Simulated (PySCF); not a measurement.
# Excited-state calculation of GeH2

The run: excited-state calculation of GeH2. Method and program: TDHF/ma-def2-TZVP, RHF (PySCF 2.14.0).

A bond length was changed on purpose from its optimised value.

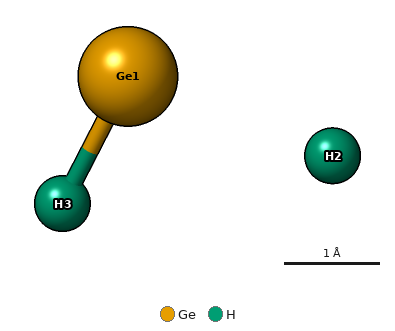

Fig. 1: The structure (ball-and-stick view, seen at a tilt; atoms are numbered from 1 in the order of the input). Sticks mark near contacts. Bond lengths as drawn: Ge–H 1.59 Å.

Input file (calc.py)
```python
from pyscf import gto, scf, tdscf

mol = gto.Mole()
mol.atom = '''
Ge      -1.246650       0.235850      -0.650050
H        0.783000       0.743600       0.509000
H       -0.889450      -1.317950      -0.631650
'''
mol.basis = 'ma-def2-tzvp'
mol.verbose = 4
mol.max_memory = 1860
mol.charge = 0
mol.build()

mf = scf.RHF(mol)
mf.kernel()

energy = mf.e_tot
print(f'total energy: {energy:.8f} hartree')

td = mf.TDHF()
td.nstates = 3
td.kernel()
td.analyze()
roots = td.e * 27.211386
osc = td.oscillator_strength()
print('state   eV      nm      f')
for i, (w, f) in enumerate(zip(roots, osc), 1):
    print('%3d %9.4f %8.1f %9.5f' % (i, w, 1239.842 / w, f))
```

Machine: 1 thread of Arm Neoverse V1, 24 GiB of memory available, shared host.

Run as:
```bash
OMP_NUM_THREADS=1 python calc.py
```

Log
```
PySCF version 2.14.0

[INPUT] num. atoms = 3
[INPUT] num. electrons = 34
[INPUT] charge = 0
[INPUT] spin (= nelec alpha-beta = 2S) = 0
[INPUT] symmetry False subgroup None
[INPUT] Mole.unit = angstrom
[INPUT] Symbol           X                Y                Z      unit          X                Y                Z       unit  Magmom
[INPUT]  1 Ge    -1.246650000000   0.235850000000  -0.650050000000 AA   -2.355827073189   0.445691906479  -1.228416467274 Bohr   0.0
[INPUT]  2 H      0.783000000000   0.743600000000   0.509000000000 AA    1.479655555534   1.405200346227   0.961870597404 Bohr   0.0
[INPUT]  3 H     -0.889450000000  -1.317950000000  -0.631650000000 AA   -1.680816901494  -2.490564545871  -1.193645506582 Bohr   0.0

nuclear repulsion = 17.8835280321285
number of shells = 26
number of NR pGTOs = 120
number of NR cGTOs = 64
basis = ma-def2-tzvp
ecp = {}

******** <class 'pyscf.scf.hf.RHF'> ********
method = RHF
initial guess = minao
damping factor = 0
level_shift factor = 0
DIIS = <class 'pyscf.scf.diis.CDIIS'>
diis_start_cycle = 1
diis_space = 8
diis_damp = 0
SCF conv_tol = 1e-09
SCF conv_tol_grad = None
SCF max_cycles = 50
direct_scf = True
direct_scf_tol = 1e-13
Set gradient conv threshold to 3.16228e-05
Initial guess from minao.
init E= -2075.35445458711
  HOMO = -0.211039453222318  LUMO = -0.0629218017497077  gap/eV = 4.03049
cycle= 1 E= -2076.37142420724  delta_E= -1.02  |g|= 0.346  |ddm|= 1.23
  HOMO = -0.308469154212364  LUMO = -0.0592989948344327  gap/eV = 6.78027
cycle= 2 E= -2076.40106749705  delta_E= -0.0296  |g|= 0.249  |ddm|= 0.545
  HOMO = -0.317162563728913  LUMO = -0.0315049965591925  gap/eV = 7.77314
cycle= 3 E= -2076.40636282488  delta_E= -0.0053  |g|= 0.0262  |ddm|= 0.124
  HOMO = -0.32249904478277  LUMO = -0.0197849571735054  gap/eV = 8.23727
cycle= 4 E= -2076.40683972002  delta_E= -0.000477  |g|= 0.0083  |ddm|= 0.0623
  HOMO = -0.322492579789023  LUMO = -0.0206212875751985  gap/eV = 8.21434
cycle= 5 E= -2076.40691335044  delta_E= -7.36e-05  |g|= 0.00185  |ddm|= 0.0277
  HOMO = -0.32266567320525  LUMO = -0.020723703409848  gap/eV = 8.21626
cycle= 6 E= -2076.40691841053  delta_E= -5.06e-06  |g|= 0.000582  |ddm|= 0.00636
  HOMO = -0.322716217667962  LUMO = -0.0206845463228085  gap/eV = 8.21870
cycle= 7 E= -2076.40691897539  delta_E= -5.65e-07  |g|= 0.000131  |ddm|= 0.00222
  HOMO = -0.322746311148203  LUMO = -0.020680792801623  gap/eV = 8.21962
cycle= 8 E= -2076.40691900125  delta_E= -2.59e-08  |g|= 2.56e-05  |ddm|= 0.000467
  HOMO = -0.322743872058232  LUMO = -0.0206792107930154  gap/eV = 8.21960
cycle= 9 E= -2076.40691900213  delta_E= -8.77e-10  |g|= 5.65e-06  |ddm|= 8.57e-05
  HOMO = -0.322744813260077  LUMO = -0.0206790050995549  gap/eV = 8.21963
```

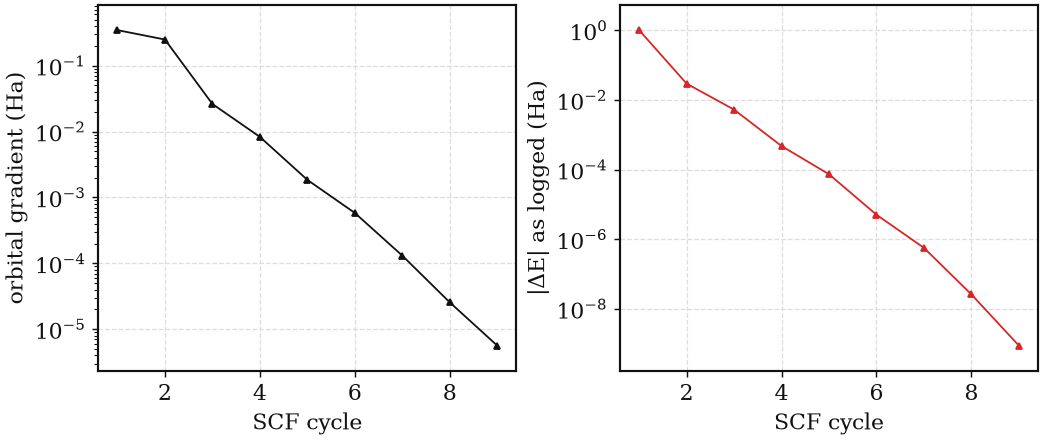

Fig. 2: Convergence of the self-consistent field: orbital gradient and size of the energy change against the SCF cycle. The residual falls at every step.

```
Extra cycle  E= -2076.40691900217  delta_E= -3.77e-11  |g|= 2.43e-06  |ddm|= 1.31e-05
converged SCF energy = -2076.40691900217
total energy: -2076.40691900 hartree

******** <class 'pyscf.tdscf.rhf.TDHF'> for <class 'pyscf.scf.hf.RHF'> ********
nstates = 3 singlet
deg_eia_thresh = 1.000e-03
wfnsym = None
conv_tol = 1e-05
eigh lindep = 1e-12
eigh level_shift = 0
eigh max_cycle = 100

Excitation energies (eV)
[2.28265046 3.77310118 5.19071409]

** Singlet excitation energies and oscillator strengths **
      16 -> 18        0.13197
      17 -> 18       -0.67592
      17 -> 23        0.15145
      16 -> 18       -0.66777
      16 -> 23        0.17415
      17 -> 18       -0.13477
      16 -> 19        0.31330
      16 -> 21       -0.14039
      17 -> 19       -0.57691
      17 -> 21        0.12951
      17 -> 22       -0.16785

** Transition electric dipole moments (AU) **
state          X           Y           Z        Dip. S.      Osc.
  1        -0.0887     -0.0185      0.1634      0.0349      0.0020
  2         0.2121      0.0441     -0.3907      0.1995      0.0184
  3        -1.6738     -0.3366     -0.9465      3.8107      0.4846

** Transition velocity dipole moments (imaginary part, AU) **
state          X           Y           Z        Dip. S.      Osc.
  1        -0.0123     -0.0026      0.0226      0.0007      0.0053
  2         0.0284      0.0059     -0.0523      0.0036      0.0172
  3        -0.3171     -0.0638     -0.1793      0.1368      0.4781

** Transition magnetic dipole moments (imaginary part, AU) **
state          X           Y           Z
  1        -0.2584     -1.2527     -0.2817
  2         1.1526     -0.1415      0.6097
  3         0.3496      0.0728     -0.6441
state   eV      nm      f
  1    2.2827    543.2   0.00195
  2    3.7731    328.6   0.01844
  3    5.1907    238.9   0.48461
```

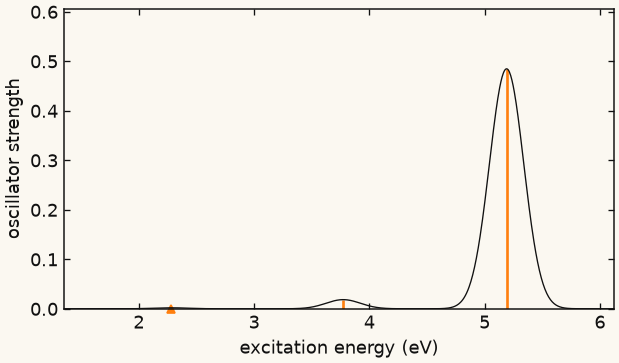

Fig. 3: Computed excitations as sticks (degenerate states added up, dark ones marked on the axis), with a Gaussian envelope of 0.35 eV full width at half maximum, scaled to the tallest. Of the 3 states the lowest lies at 2.28 eV (f = 0.002); the strongest line is at 5.19 eV, or 239 nm (f = 0.485).

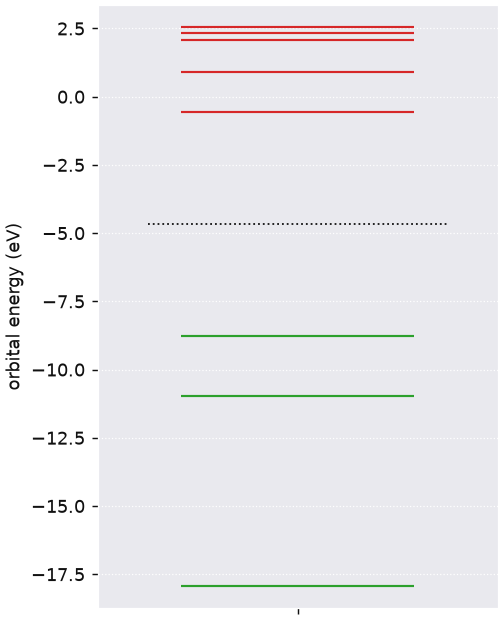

Fig. 4: Orbital energies near the frontier; the dotted line parts filled from empty levels, and levels within 0.02 eV of each other stand side by side. Highest filled −8.78 eV, lowest empty −0.56 eV, 8.22 eV apart.

Results in brief

```tsv
quantity	value
outcome	converged
total energy	−2076.406919 hartree
basis functions	64
HOMO	−8.78 eV
LUMO	−0.56 eV
dipole moment	2.86 D
lowest excitation	2.28 eV
wall time	9.6 s
peak memory	0.19 GiB
```
